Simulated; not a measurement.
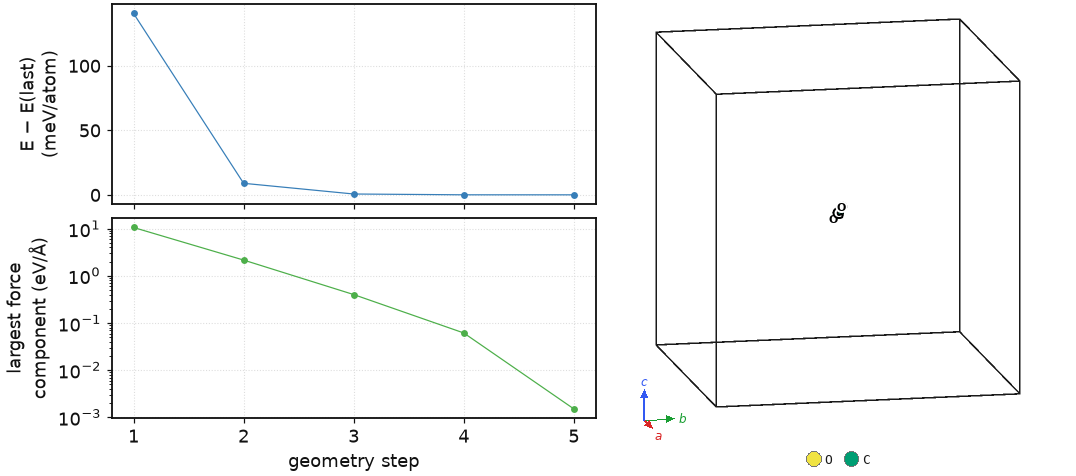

Beside the plot: the structure at the start.

History of a geometry optimisation. The run: CO$_{2}$ (3 atoms in the cell), by DFT PBEsol, scalar-relativistic, plane waves, PAW; cutoff 420 eV, 1×1×1 k-mesh, Gaussian smearing of 0.005 eV. Only the atoms move.

The optimisation met its thresholds at geometry 5, counting the start as the first. The energy fell by about 140 meV/atom from the first step to the last. The largest force component goes from about 10.5 eV/Å at the start to 1.5 × 10⁻³ eV/Å at the end.

Run time: the PBEsol relaxation behind this (3 atoms in its input) needed 11 s of wall time on 4 threads (processor not recorded). The program was a development build.
